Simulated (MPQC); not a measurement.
# One shape, several levels: Li2 (SMILES [Li][Li])

Wanted: a comparison of 3 runs (HF/STO-3G, HF/3-21G, UHF/6-31++G) of Li2. 

The calculation is run with MPQC 2.3.1.

3 further runs of the same task are left out: 2 that didn't finish, 1 set aside as unsound or not needed.

## Step 1: Starting point

Li2 has 2 atoms, charge 0, and is taken as a singlet. As SMILES, `[Li][Li]`. The bond length is the measured one.

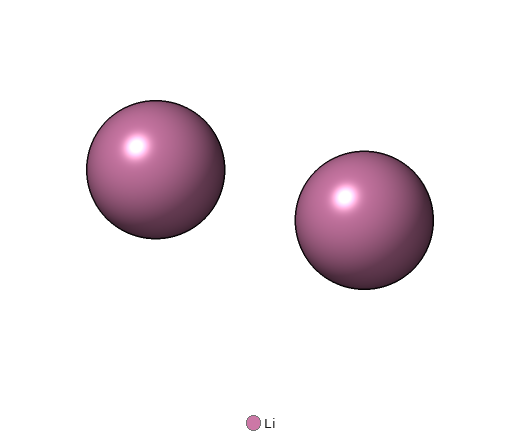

The structure, seen from a chosen angle (lithium pink).

## Step 2: Energy and forces at HF/STO-3G (run 1)

File run.in:

```
% Li2
molecule<Molecule>: (
  symmetry = c1
  unit = angstrom
  { atoms geometry } = {
    Li [ 0.000000 0.000000 0.000000 ]
    Li [ 0.000000 0.000000 2.672900 ]
  }
)
basis<GaussianBasisSet>: (
  name = "STO-3G"
  molecule = $:molecule
  basisdir = "."
  puream = yes
)
mpqc: (
  checkpoint = no
  savestate = no
  restart = no
  do_energy = yes
  do_gradient = yes
  optimize = no
  mole<CLHF>: (
    molecule = $:molecule
    basis = $:basis
    total_charge = 0
    memory = 1000000000
    print_evals = yes
    print_npa = yes
    maxiter = 120
    value_accuracy = 1e-08
    guess_wavefunction<CLHF>: (
      molecule = $:molecule
      total_charge = 0
      memory = 1000000000
      value_accuracy = 1e-3
      basis<GaussianBasisSet>: (
        name = "STO-3G"
        molecule = $:molecule
      )
    )
  )
)
```

The basis set STO-3G is read from a file made from the Basis Set Exchange's data (not shown).

Run with:

```sh
$ mpqc run.in > run.out
```

The program printed:

```text
MPQC: Massively Parallel Quantum Chemistry
[...]
      CLSCF::init: total charge = 0
[...]
      nbasis = 10
[...]
      iter     1 energy =  -14.4918632252 delta = 3.90692e-01
[...]
  LUMO is     4   A =   0.082793
  total scf energy =  -14.6387250382
[...]
Value of the MolecularEnergy:  -14.6387250382
  Gradient of the MolecularEnergy:
      1   -0.0000000000
      2    0.0000000000
      3    0.0010090971
      4    0.0000000000
      5   -0.0000000000
      6   -0.0010090971
  Function Parameters:
    value_accuracy    = 7.194196e-10 (1.000000e-08) (computed)
    gradient_accuracy = 7.194196e-08 (1.000000e-06) (computed)
    hessian_accuracy  = 0.000000e+00 (1.000000e-04)
[...]
      symmetry = c1
[...]
```

Wall time 0.08 s (1 thread of Arm Neoverse V1, shared host).

## Step 3: Energy and forces at HF/3-21G (run 2)

File job.in:

```
% Li2
molecule<Molecule>: (
   symmetry = c1
   unit = angstrom
   { atoms geometry } = {
      Li [ 0.000000 0.000000 0.000000 ]
      Li [ 0.000000 0.000000 2.672900 ]
   }
)
basis<GaussianBasisSet>: (
   name = "3-21G"
   molecule = $:molecule
   basisdir = "."
   puream = yes
)
mpqc: (
   checkpoint = no
   savestate = no
   restart = no
   do_energy = yes
   do_gradient = yes
   optimize = no
   mole<CLHF>: (
      molecule = $:molecule
      basis = $:basis
      total_charge = 0
      memory = 1000000000
      print_evals = yes
      print_npa = yes
      maxiter = 120
      value_accuracy = 1e-08
      guess_wavefunction<CLHF>: (
         molecule = $:molecule
         total_charge = 0
         memory = 1000000000
         value_accuracy = 1e-3
         basis<GaussianBasisSet>: (
            name = "3-21G"
            molecule = $:molecule
         )
      )
   )
)
```

The basis set 3-21G is read from a file made from the Basis Set Exchange's data (not shown).

Run with:

```sh
$ mpqc job.in > job.out
```

The program printed:

```text
MPQC: Massively Parallel Quantum Chemistry
[...]
      CLSCF::init: total charge = 0
[...]
      nbasis = 18
[...]
      iter     1 energy =  -14.4478716345 delta = 2.08464e-01
[...]
  LUMO is     4   A =   0.010345
  total scf energy =  -14.7686392321
[...]
Value of the MolecularEnergy:  -14.7686392321
  Gradient of the MolecularEnergy:
      1    0.0000000000
      2   -0.0000000000
      3    0.0047742508
      4   -0.0000000000
      5    0.0000000000
      6   -0.0047742508
  Function Parameters:
    value_accuracy    = 9.078357e-09 (1.000000e-08) (computed)
    gradient_accuracy = 9.078357e-07 (1.000000e-06) (computed)
    hessian_accuracy  = 0.000000e+00 (1.000000e-04)
[...]
      symmetry = c1
[...]
```

It took 0.08 s on 1 thread of Arm Neoverse V1, shared host.

## Step 4: The energy at UHF/6-31++G (run 3)

File job.in:

```
% job: Li2
basis: 6-31++G
multiplicity: 1
molecule:
  Li 0.000000 0.000000 0.000000
  Li 0.000000 0.000000 2.672900
method: UHF
memory: 1000000000
symmetry: c1
checkpoint: no
charge: 0
```

Run with:

```sh
$ mpqc job.in > job.out
```

The program printed:

```text
MPQC: Massively Parallel Quantum Chemistry
[...]
      USCF::init: total charge = 0
[...]
      iter     1 energy =  -14.4918623641 delta = 3.90692e-01
[...]
  <S^2>      = -0.000000
  total scf energy =  -14.8665638502
Value of the MolecularEnergy:  -14.8665638502
[...]
      symmetry = c1
[...]
      nbasis = 26
[...]
    nalpha = 3
    nbeta = 3
[...]
```

Run time: 0.12 s. Hardware: 1 thread of Arm Neoverse V1, shared host.

## Step 5: The series

| run | level | starting guess | task | energy (Eh) | HOMO energy (eV) | LUMO energy (eV) | HOMO–LUMO gap (eV) | wall time |
| --- | --- | --- | --- | --- | --- | --- | --- | --- |
| 1 | HF/STO-3G | STO-3G | gradient | -14.638725 | -4.07 | 2.25 | 6.32 | 0.08 s |
| 2 | HF/3-21G | 3-21G | gradient | -14.768639 | -4.90 | 0.28 | 5.18 | 0.08 s |
| 3 | UHF/6-31++G | program's own | energy | -14.866564 | – | – | – | 0.12 s |

## Step 6: Summary of results

```
           quantity         value
run 3: total energy  -14.86656 Eh
```

In run 1 the basis is minimal, so the values are rough. All runs together took 0.28 s, the longest 0.12 s.
